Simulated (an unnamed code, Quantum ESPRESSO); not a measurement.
# 1T-PtSeTe, 1 layer: simulated STM images, part 4 of 4

What would a tunnelling microscope show on 1T-PtSeTe, 1 layer at either bias?

Quantum ESPRESSO 7.5; plane-wave DFT, PBEsol, GBRV ultrasoft pseudopotentials; geometry and cross-check by the unnamed code with PAW datasets.

So far. Step 2 (Relaxation with the unnamed code): The relaxation lowers the energy by 177 meV an atom. Step 4 (Potential by pp.x): The vacuum slopes by 57 meV/Å, alike on both sides: the field of the images of an uncorrected polar slab, so these levels are no clean work functions.

## (11) SCF with pw.x, with ecutwfc = 50 and ecutrho = 250

How much does a setting matter? One run is repeated with a change.

Level of this step: plane-wave DFT, PBEsol, GBRV ultrasoft pseudopotentials (Quantum ESPRESSO 7.5).

Contents of scf.w0.in:

```
&control
  prefix = 'scf.w0'
  outdir = './out'
  pseudo_dir = './pseudo'
  calculation = 'scf'
  tprnfor = .true.
/
&system
  ibrav = 0
  nat = 3
  ntyp = 3
  ecutwfc = 50
  ecutrho = 250
  occupations = 'smearing'
  smearing = 'gaussian'
  degauss = 0.01
/
&electrons
  conv_thr = 1e-07
  mixing_beta = 0.4
  electron_maxstep = 120
  mixing_mode = 'local-TF'
/
ATOMIC_SPECIES
  Te  127.6000  te_pbesol_v1.uspp.F.UPF
  Pt  195.0840  pt_pbesol_v1.4.uspp.F.UPF
  Se  78.9710  se_pbesol_v1.uspp.F.UPF
CELL_PARAMETERS angstrom
  3.88499999999853 0.00000000000000 0.00000000000000
  -1.94249999999927 3.36450869370127 0.00000000000000
  0.00000000000000 0.00000000000000 18.33232548110000
ATOMIC_POSITIONS crystal
  Te  0.666666666667 0.333333333333 0.428729655179
  Pt  -0.000000000000 0.000000000000 0.505759685963
  Se  0.333333333333 0.666666666667 0.576178398258
K_POINTS automatic
  12 12 1 0 0 0
```

The run is started by

```sh
$ OMP_NUM_THREADS=1 mpirun -n 4 pw.x -nk 4 -in scf.w0.in > scf.w0.out
```

Log:

```text
[banner, memory and clock lines left out]
Program PWSCF v.7.5 starts
[citation notice left out]

[...]
Message from routine setup:
[...]
bravais-lattice index     =            0
     lattice parameter (alat)  =       7.3416  a.u.
     unit-cell volume          =    1617.0626 (a.u.)^3
     number of atoms/cell      =            3
     number of atomic types    =            3
     number of electrons       =        28.00
     number of Kohn-Sham states=           18
     kinetic-energy cutoff     =      50.0000  Ry
     charge density cutoff     =     250.0000  Ry
     scf convergence threshold =      1.0E-07
     mixing beta               =       0.4000
     number of iterations used =            8  local-TF  mixing
     Exchange-correlation= SLA  PW   PSX  PSC
                           (   1   4  10   8   0   0   0)

[...]
PseudoPot. # 1 for Te read from file:
     ./pseudo/te_pbesol_v1.uspp.F.UPF
     Pseudo is Ultrasoft + core correction, Zval =  6.0
     Generated by new atomic code, or converted to UPF format
     Using radial grid of  891 points,  5 beta functions with:
                l(1) =   0
                l(2) =   0
                l(3) =   1
                l(4) =   1
                l(5) =   2
     Q(r) pseudized with  6 coefficients,  rinner =    1.800   1.800   1.800
                                                       1.800   1.800

     PseudoPot. # 2 for Pt read from file:
     ./pseudo/pt_pbesol_v1.4.uspp.F.UPF
     Pseudo is Ultrasoft + core correction, Zval = 16.0
     Generated by new atomic code, or converted to UPF format
     Using radial grid of  985 points,  6 beta functions with:
                l(1) =   0
                l(2) =   0
                l(3) =   1
                l(4) =   1
                l(5) =   2
                l(6) =   2
     Q(r) pseudized with  8 coefficients,  rinner =    1.300   1.300   1.300
                                                       1.300   1.300

     PseudoPot. # 3 for Se read from file:
     ./pseudo/se_pbesol_v1.uspp.F.UPF
     Pseudo is Ultrasoft + core correction, Zval =  6.0
     Generated by new atomic code, or converted to UPF format
     Using radial grid of  877 points,  6 beta functions with:
                l(1) =   0
                l(2) =   0
                l(3) =   1
                l(4) =   1
                l(5) =   2
                l(6) =   2
     Q(r) pseudized with  8 coefficients,  rinner =    1.300   1.300   1.300
                                                       1.300   1.300

     atomic species   valence    mass     pseudopotential
     Te                6.00   127.60000     Te( 1.00)
     Pt               16.00   195.08400     Pt( 1.00)
     Se                6.00    78.97100     Se( 1.00)

      6 Sym. Ops. (no inversion) found

[...]
number of k points=    19  Gaussian smearing, width (Ry)=  0.0100
[...]
Dense  grid:   107959 G-vectors     FFT dimensions: (  40,  40, 180)

     Smooth grid:    77435 G-vectors     FFT dimensions: (  36,  36, 160)

     Initial potential from superposition of free atoms

     starting charge      27.4997, renormalised to      28.0000

     negative rho (up, down):  1.837E-01 0.000E+00
     Starting wfcs are   20 randomized atomic wfcs

     Self-consistent Calculation

     iteration #  1     ecut=    50.00 Ry     beta= 0.40
     Davidson diagonalization with overlap
     ethr =  1.00E-02,  avg # of iterations =  4.8

     negative rho (up, down):  1.697E-01 0.000E+00

     total energy              =    -280.35575594 Ry
     estimated scf accuracy    <       1.94662825 Ry

     iteration #  2     ecut=    50.00 Ry     beta= 0.40
[...]
negative rho (up, down):  1.661E-01 0.000E+00

[...]
total energy              =    -280.25707231 Ry
     estimated scf accuracy    <       0.48544536 Ry

     iteration #  3     ecut=    50.00 Ry     beta= 0.40
[...]
negative rho (up, down):  1.759E-01 0.000E+00

[...]
total energy              =    -280.34865672 Ry
     estimated scf accuracy    <       0.02450253 Ry

     iteration #  4     ecut=    50.00 Ry     beta= 0.40
[...]
negative rho (up, down):  1.814E-01 0.000E+00

[...]
total energy              =    -280.35230260 Ry
     estimated scf accuracy    <       0.01235267 Ry

     iteration #  5     ecut=    50.00 Ry     beta= 0.40
[...]
negative rho (up, down):  1.783E-01 0.000E+00

[...]
total energy              =    -280.35191243 Ry
     estimated scf accuracy    <       0.00291357 Ry

     iteration #  6     ecut=    50.00 Ry     beta= 0.40
[...]
negative rho (up, down):  1.759E-01 0.000E+00

[...]
total energy              =    -280.35252041 Ry
     estimated scf accuracy    <       0.00041744 Ry

[...]
iteration # 10     ecut=    50.00 Ry     beta= 0.40
[...]
negative rho (up, down):  1.720E-01 0.000E+00

[...]
total energy              =    -280.35248101 Ry
     estimated scf accuracy    <       0.00001943 Ry

     iteration # 11     ecut=    50.00 Ry     beta= 0.40
[...]
negative rho (up, down):  1.719E-01 0.000E+00

[...]
total energy              =    -280.35248309 Ry
     estimated scf accuracy    <       0.00000179 Ry

     iteration # 12     ecut=    50.00 Ry     beta= 0.40
[...]
negative rho (up, down):  1.718E-01 0.000E+00

[...]
total energy              =    -280.35248339 Ry
     estimated scf accuracy    <       0.00000118 Ry

     iteration # 13     ecut=    50.00 Ry     beta= 0.40
[...]
negative rho (up, down):  1.717E-01 0.000E+00

[...]
End of self-consistent calculation

          k = 0.0000 0.0000 0.0000 (  9671 PWs)   bands (ev):

   -53.7856 -53.7856 -53.7314 -14.4464 -12.3830  -5.9554  -5.9478  -5.9478
    -3.9676  -3.9676  -2.5728  -1.5043  -0.9546  -0.9546   1.7286   1.7286
     2.9423   3.8308

          k = 0.0000 0.0962 0.0000 (  9667 PWs)   bands (ev):

   -53.7861 -53.7857 -53.7314 -14.3817 -12.3741  -5.9913  -5.9075  -5.8592
    -4.0507  -4.0097  -2.7290  -1.4384  -1.0820  -0.9847   1.1958   1.6090
     3.2036   4.0390

[...]
the Fermi energy is    -0.4570 ev

!    total energy              =    -280.35248356 Ry
     estimated scf accuracy    <       0.00000009 Ry
     smearing contrib. (-TS)   =      -0.00000000 Ry
     internal energy E=F+TS    =    -280.35248356 Ry

     The total energy is F=E-TS. E is the sum of the following terms:
     one-electron contribution =    -858.42530026 Ry
     hartree contribution      =     432.90687167 Ry
     xc contribution           =    -100.32780398 Ry
     ewald contribution        =     245.49374901 Ry

     convergence has been achieved in  13 iterations

     negative rho (up, down):  1.717E-01 0.000E+00

     Forces acting on atoms (cartesian axes, Ry/au):

     atom    1 type  1   force =     0.00000000    0.00000000    0.00992331
     atom    2 type  2   force =     0.00000000    0.00000000    0.00724479
     atom    3 type  3   force =     0.00000000    0.00000000   -0.01716810

     Total force =     0.021112     Total SCF correction =     0.000356

[...]
```

Beside the run it was changed from:

```
        quantity   this run  unchanged run  difference
free energy (eV)  -3814.390      -3814.369      -0.021
  SCF iterations         13             13
```

The free energy moves by -6.9 meV an atom.

## (12) Self-consistent run, with ecutrho = 80

Another try, with an input changed as a hurried user might.

Contents of scf.bad.in:

```
&control
  prefix = 'scf.bad'
  outdir = './out'
  pseudo_dir = './pseudo'
  calculation = 'scf'
  tprnfor = .true.
/
&system
  ibrav = 0
  nat = 3
  ntyp = 3
  ecutwfc = 40
  ecutrho = 80
  occupations = 'smearing'
  smearing = 'gaussian'
  degauss = 0.01
/
&electrons
  conv_thr = 1e-07
  mixing_beta = 0.4
  electron_maxstep = 50
  mixing_mode = 'local-TF'
/
ATOMIC_SPECIES
  Te  127.6000  te_pbesol_v1.uspp.F.UPF
  Pt  195.0840  pt_pbesol_v1.4.uspp.F.UPF
  Se  78.9710  se_pbesol_v1.uspp.F.UPF
CELL_PARAMETERS angstrom
  3.88499999999853 0.00000000000000 0.00000000000000
  -1.94249999999927 3.36450869370127 0.00000000000000
  0.00000000000000 0.00000000000000 18.33232548110000
ATOMIC_POSITIONS crystal
  Te  0.666666666667 0.333333333333 0.428729655179
  Pt  -0.000000000000 0.000000000000 0.505759685963
  Se  0.333333333333 0.666666666667 0.576178398258
K_POINTS automatic
  12 12 1 0 0 0
```

The run is started by

```sh
$ OMP_NUM_THREADS=1 mpirun -n 4 pw.x -nk 4 -in scf.bad.in > scf.bad.out
```

Log:

```text
[banner, memory and clock lines left out]
Program PWSCF v.7.5 starts
[citation notice left out]

[...]
Message from routine set_cutoff:
[...]
Message from routine setup:
[...]
bravais-lattice index     =            0
     lattice parameter (alat)  =       7.3416  a.u.
     unit-cell volume          =    1617.0626 (a.u.)^3
     number of atoms/cell      =            3
     number of atomic types    =            3
     number of electrons       =        28.00
     number of Kohn-Sham states=           18
     kinetic-energy cutoff     =      40.0000  Ry
     charge density cutoff     =      80.0000  Ry
     scf convergence threshold =      1.0E-07
     mixing beta               =       0.4000
     number of iterations used =            8  local-TF  mixing
     Exchange-correlation= SLA  PW   PSX  PSC
                           (   1   4  10   8   0   0   0)

[...]
PseudoPot. # 1 for Te read from file:
     ./pseudo/te_pbesol_v1.uspp.F.UPF
     Pseudo is Ultrasoft + core correction, Zval =  6.0
     Generated by new atomic code, or converted to UPF format
     Using radial grid of  891 points,  5 beta functions with:
                l(1) =   0
                l(2) =   0
                l(3) =   1
                l(4) =   1
                l(5) =   2
     Q(r) pseudized with  6 coefficients,  rinner =    1.800   1.800   1.800
                                                       1.800   1.800

     PseudoPot. # 2 for Pt read from file:
     ./pseudo/pt_pbesol_v1.4.uspp.F.UPF
     Pseudo is Ultrasoft + core correction, Zval = 16.0
     Generated by new atomic code, or converted to UPF format
     Using radial grid of  985 points,  6 beta functions with:
                l(1) =   0
                l(2) =   0
                l(3) =   1
                l(4) =   1
                l(5) =   2
                l(6) =   2
     Q(r) pseudized with  8 coefficients,  rinner =    1.300   1.300   1.300
                                                       1.300   1.300

     PseudoPot. # 3 for Se read from file:
     ./pseudo/se_pbesol_v1.uspp.F.UPF
     Pseudo is Ultrasoft + core correction, Zval =  6.0
     Generated by new atomic code, or converted to UPF format
     Using radial grid of  877 points,  6 beta functions with:
                l(1) =   0
                l(2) =   0
                l(3) =   1
                l(4) =   1
                l(5) =   2
                l(6) =   2
     Q(r) pseudized with  8 coefficients,  rinner =    1.300   1.300   1.300
                                                       1.300   1.300

     atomic species   valence    mass     pseudopotential
     Te                6.00   127.60000     Te( 1.00)
     Pt               16.00   195.08400     Pt( 1.00)
     Se                6.00    78.97100     Se( 1.00)

      6 Sym. Ops. (no inversion) found

[...]
number of k points=    19  Gaussian smearing, width (Ry)=  0.0100
[...]
Dense  grid:    19659 G-vectors     FFT dimensions: (  24,  24, 100)

     Check: negative core charge=   -0.000141

     Initial potential from superposition of free atoms

     starting charge      27.4997, renormalised to      28.0000

     negative rho (up, down):  2.232E-01 0.000E+00
     Starting wfcs are   20 randomized atomic wfcs

     Self-consistent Calculation

     iteration #  1     ecut=    40.00 Ry     beta= 0.40
     Davidson diagonalization with overlap
     ethr =  1.00E-02,  avg # of iterations =  6.3

     negative rho (up, down):  2.048E-01 0.000E+00

     total energy              =    -280.37465119 Ry
     estimated scf accuracy    <       1.95445303 Ry

     iteration #  2     ecut=    40.00 Ry     beta= 0.40
[...]
negative rho (up, down):  1.968E-01 0.000E+00

[...]
total energy              =    -280.27550503 Ry
     estimated scf accuracy    <       0.49027807 Ry

     iteration #  3     ecut=    40.00 Ry     beta= 0.40
[...]
negative rho (up, down):  2.109E-01 0.000E+00

[...]
total energy              =    -280.36709946 Ry
     estimated scf accuracy    <       0.02645876 Ry

     iteration #  4     ecut=    40.00 Ry     beta= 0.40
[...]
negative rho (up, down):  2.176E-01 0.000E+00

[...]
total energy              =    -280.37075139 Ry
     estimated scf accuracy    <       0.01530335 Ry

     iteration #  5     ecut=    40.00 Ry     beta= 0.40
[...]
negative rho (up, down):  2.130E-01 0.000E+00

[...]
total energy              =    -280.37029146 Ry
     estimated scf accuracy    <       0.00350328 Ry

     iteration #  6     ecut=    40.00 Ry     beta= 0.40
[...]
negative rho (up, down):  2.105E-01 0.000E+00

[...]
total energy              =    -280.37099430 Ry
     estimated scf accuracy    <       0.00067903 Ry

[...]
iteration # 12     ecut=    40.00 Ry     beta= 0.40
[...]
negative rho (up, down):  2.065E-01 0.000E+00

[...]
total energy              =    -280.37105155 Ry
     estimated scf accuracy    <       0.00000423 Ry

     iteration # 13     ecut=    40.00 Ry     beta= 0.40
[...]
negative rho (up, down):  2.065E-01 0.000E+00

[...]
total energy              =    -280.37105098 Ry
     estimated scf accuracy    <       0.00000060 Ry

     iteration # 14     ecut=    40.00 Ry     beta= 0.40
[...]
negative rho (up, down):  2.064E-01 0.000E+00

[...]
total energy              =    -280.37105049 Ry
     estimated scf accuracy    <       0.00000043 Ry

     iteration # 15     ecut=    40.00 Ry     beta= 0.40
[...]
negative rho (up, down):  2.064E-01 0.000E+00

[...]
End of self-consistent calculation

          k = 0.0000 0.0000 0.0000 (  6951 PWs)   bands (ev):

   -53.8560 -53.8560 -53.8288 -14.5348 -12.4720  -6.0450  -6.0399  -6.0399
    -4.0634  -4.0634  -2.6690  -1.6222  -1.0454  -1.0454   1.6400   1.6400
     1.9597   2.5777

          k = 0.0000 0.0962 0.0000 (  6945 PWs)   bands (ev):

   -53.8564 -53.8561 -53.8287 -14.4702 -12.4635  -6.0815  -5.9997  -5.9496
    -4.1461  -4.1051  -2.8220  -1.5514  -1.1829  -1.0753   1.1110   1.5208
     2.0818   2.6743

[...]
the Fermi energy is    -0.5507 ev

!    total energy              =    -280.37105056 Ry
     estimated scf accuracy    <       0.00000002 Ry
     smearing contrib. (-TS)   =      -0.00000000 Ry
     internal energy E=F+TS    =    -280.37105056 Ry

     The total energy is F=E-TS. E is the sum of the following terms:
     one-electron contribution =    -858.24039253 Ry
     hartree contribution      =     432.72429752 Ry
     xc contribution           =    -100.34870455 Ry
     ewald contribution        =     245.49374901 Ry

     convergence has been achieved in  15 iterations

     negative rho (up, down):  2.064E-01 0.000E+00

     Forces acting on atoms (cartesian axes, Ry/au):

     atom    1 type  1   force =     0.00000000    0.00000000    0.01105949
     atom    2 type  2   force =     0.00000000    0.00000000    0.00320671
     atom    3 type  3   force =     0.00000000    0.00000000   -0.01426620

     Total force =     0.018334     Total SCF correction =     0.000367

[...]
```

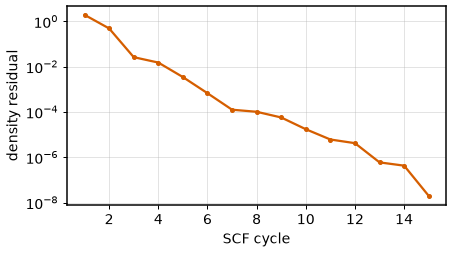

Residual by cycle in this run.

The SCF loop closed, but a setting was changed on purpose, so the numbers serve as a test and not as the result.

The fault put into the input: a density cutoff under four times the waves' (system.ecutrho = 80).

Beside the run it was changed from:

```csv
quantity,this run,unchanged run,difference
free energy (eV),-3814.642,-3814.369,-0.27
SCF iterations,15,13,
```

The free energy moves by -91 meV an atom.

## (13) Outcome

| Item | Value |
| --- | --- |
| corrugation, -1 to 0 eV, current set at 2.5 Å | 0.89 Å |
| corrugation, -1 to 0 eV, current set at 3.5 Å | 0.34 Å |
| corrugation, 0 to 1 eV, current set at 2.5 Å | 0.53 Å |
| corrugation, 0 to 1 eV, current set at 3.5 Å | 0.34 Å |
| corrugation, 0 to 2.2 eV, current set at 2.5 Å | 0.55 Å |
| corrugation, 0 to 2.2 eV, current set at 3.5 Å | 0.40 Å |

The largest range of heights, 0.89 Å, belongs to the window -1 to 0 eV. For filled states (-1 to 0 eV) the brightest point lies 0.0 Å, in the plane, from a top Se atom, and the map's contrast (largest over least) is 5.3. For empty states (0 to 1 eV) the brightest point lies 0.0 Å, in the plane, from a top Se atom, and the map's contrast (largest over least) is 3.0. Corrugations from the two codes differ by at most 0.12 Å; the cause was not traced. The unnamed code ran under PBE. The images are Tersoff-Hamann maps for an s-wave tip at heights below those of a real microscope, with no tip-induced band bending. Spin-orbit coupling is left out; depending on the atoms that carry the levels of interest, it can split and shift them by tenths of an eV to an eV or more.

[Logs are printed without paths, hosts, clocks, repeated set-up lines and the standing remarks that a program may print on its own settings, such as how far it seeks lower states.]

[Hosts, paths, dates, database ids (printed as entryN), source tags and the programs' standing remarks are cut or masked in the printed files.]

[Maps of the electrostatic potential energy from the unnamed code leave out the sawtooth potential of an applied field or a dipole correction, so their vacuum need not be flat; planar profiles and work functions include it.]
